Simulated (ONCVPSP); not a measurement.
Pseudopotential generation for Fr

- system: francium (Fr, Z = 87), core [Rn], reference valence 7s1, valence charge 1.
- method: ONCV potential, PBE, scalar-relativistic, made with ONCVPSP 4.0.1

### The input
```
# ATOM AND REFERENCE CONFIGURATION
# atsym  z   nc   nv     iexc    psfile
  Fr 87.00   15    1        4      upf
#
#   n    l    f
    1    0    2.00
    2    0    2.00
    2    1    6.00
    3    0    2.00
    3    1    6.00
    3    2   10.00
    4    0    2.00
    4    1    6.00
    4    2   10.00
    4    3   14.00
    5    0    2.00
    5    1    6.00
    5    2   10.00
    6    0    2.00
    6    1    6.00
    7    0    1.00
#
# PSEUDOPOTENTIAL AND OPTIMIZATION
# lmax
    2
#
#   l,   rc,      ep,       ncon, nbas, qcut
    0    3.30    0.00    3    6    1.60
    1    3.45    0.25    4    9    2.40
    2    2.90    0.45    4    8    3.50
#
# LOCAL POTENTIAL
# lloc, lpopt,  rc(5),   dvloc0
    4    5    1.90    0.00
#
# VANDERBILT-KLEINMAN-BYLANDER PROJECTORs
# l, nproj, debl
    0    2    2.10
    1    1    1.70
    2    2    0.90
#
# MODEL CORE CHARGE
# icmod, fcfact, rcfact
    1    0.25    0.00
#
# LOG DERIVATIVE ANALYSIS
# epsh1, epsh2, depsh
   -2.00    5.00    0.02
#
# OUTPUT GRID
# rlmax, drl
    6.00    0.01
#
# TEST CONFIGURATIONS
# ncnf
    2
# nvcnf
#   n    l    f
    1
    7    0    0.50
#
    2
    7    0    0.00
    7    1    1.00
#
```

Hardware: 1 CPU thread, shared host.

Run as:
```bash
oncvpsp.x < Fr.dat > Fr.out
```

### Log (extracts)
```
ONCVPSP  (Optimized Norm-Conservinng Vanderbilt PSeudopotential)
scalar-relativistic version 4.0.1

#   n    l    f        energy (Ha)
    1    0    2.00    -3.7271287E+03
    2    0    2.00    -6.8182246E+02
    2    1    6.00    -5.7606115E+02
    3    0    2.00    -1.6818515E+02
    3    1    6.00    -1.3839293E+02
    3    2   10.00    -1.1038571E+02
    4    0    2.00    -4.0691539E+01
    4    1    6.00    -3.0945180E+01
    4    2   10.00    -2.0409460E+01
    4    3   14.00    -8.9731875E+00
    5    0    2.00    -8.1504675E+00
    5    1    6.00    -5.2751474E+00
    5    2   10.00    -2.1175010E+00
    6    0    2.00    -1.0457281E+00
    6    1    6.00    -4.4863360E-01
    7    0    1.00    -7.9727382E-02

Reference configufation results
  iterations    25
  all-electron total energy (Ha)   -2.42585996D+04

Begin loop to  construct optimized pseudo wave functions
and semi-local pseudopoentials for all angular momenta

   Wellstate for l =  0  n =  9
     eigenvalue =   2.0203
     asymptotic potential =   2.5203
     half-point radius =  5.1577

Calculating optimized projector #   1

 for l=   0

    Fraction of norm inside rc  0.101615
    Optimizing pswf for qcut=   1.60 a_B^-1,  ecut=   1.28 Ha
    Residual kinetic energy error=  1.70D-03 Ha

    Energy error per electron        Cutoff
         Ha          eV             Ha
         0.01000     0.27211        0.28
         0.00100     0.02721        3.48
         0.00010     0.00272        9.33
         0.00001     0.00027       13.03

Calculating optimized projector #   2

 for l=   0

    Fraction of norm inside rc  0.200313
    Optimizing pswf for qcut=   1.60 a_B^-1,  ecut=   1.28 Ha
    Residual kinetic energy error=  3.35D-01 Ha

    Energy error per electron        Cutoff
         Ha          eV             Ha
         0.01000     0.27211       14.34
         0.00100     0.02721       17.24
         0.00010     0.00272       24.25
         0.00001     0.00027       40.27

   Wellstate for l =  1  n =  8
     eigenvalue =   0.2500
     asymptotic potential =   0.7500
     half-point radius = 11.5549

Calculating optimized projector #   1

 for l=   1

    Fraction of norm inside rc  0.089527
    Optimizing pswf for qcut=   2.40 a_B^-1,  ecut=   2.89 Ha

optimize: ERROR ps0norm > uunorm, code will stop
```

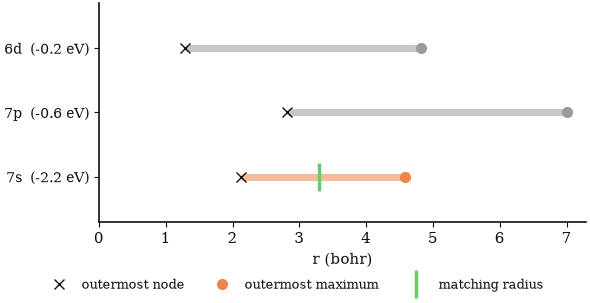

Outer shells of the all-electron reference atom: each bar runs from the outermost node (or the nucleus) to the outermost maximum of u(r); the tick is the radius chosen for the pseudo-wave. Shells without a tick have no pseudo-wave of their own. Levels, nodes and maxima are from ld1.x, scalar-relativistic.

- Radii against the shells: 7s: 3.30 bohr, between node and maximum.

### Outcome

| quantity | value |
| --- | --- |
| outcome | ended with an error |
| wall time | 1.2 s |

### What went wrong

The generator stopped with the message “optimize: ERROR ps0norm > uunorm, code will stop”. In words: the continuity conditions at rc already need more norm inside rc than the all-electron wave has, so norm conservation cannot be met. It was at work on the p channel when it stopped.
